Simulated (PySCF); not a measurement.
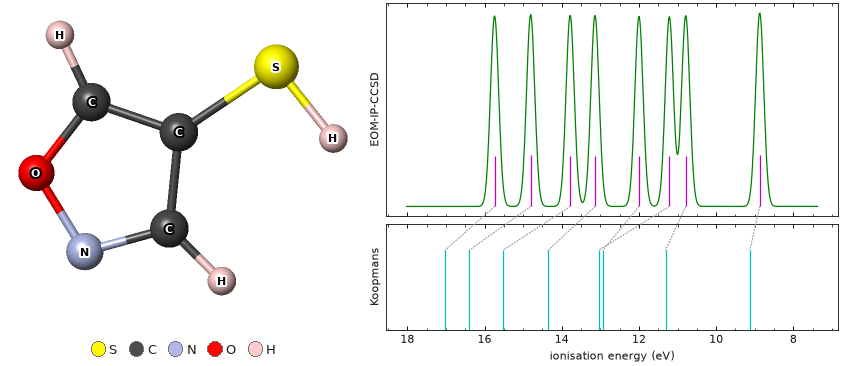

Valence photoelectron lines of C₃H₃NOS, SMILES Sc1cnoc1: vertical EOM-IP-CCSD/aug-cc-pVDZ (frozen core, PySCF, at a PBE0-D3(BJ)/def2-SVP geometry (no frequency check); 8 lines, one for each of the 8 highest orbitals, so a line of a deeper orbital can be missing among them) above, Hartree-Fock orbital energies with the sign turned below, non-relativistic; dotted lines join each line to its leading orbital. Stick heights are one-hole weights (summed over degenerate lines), not cross-sections; Gaussian width 0.25 eV.

### Do correlation and relaxation change the order of the lines?

Yes: in order of rising energy the holes are HOMO, HOMO−1, HOMO−3, HOMO−2, HOMO−4, HOMO−5, HOMO−6, HOMO−7.

### List the lines.

```
  hole  EOM-IP-CCSD (eV)  Koopmans (eV)  one-hole weight
  HOMO              8.87           9.13             0.96
HOMO-1             10.79          11.31             0.94
HOMO-3             11.21          13.04             0.94
HOMO-2             12.00          12.93             0.94
HOMO-4             13.14          14.35             0.95
HOMO-5             13.78          15.52             0.95
HOMO-6             14.81          16.40             0.95
HOMO-7             15.74          17.02             0.94
```

Note: small basis, so the lines can lie some tenths of an eV too low.

The PySCF run behind this (9 atoms in its input) took 4.9 min of wall time on one thread of Intel Xeon Platinum 8375C, with a peak memory of 3 GiB. The host was shared, so the time is rough.
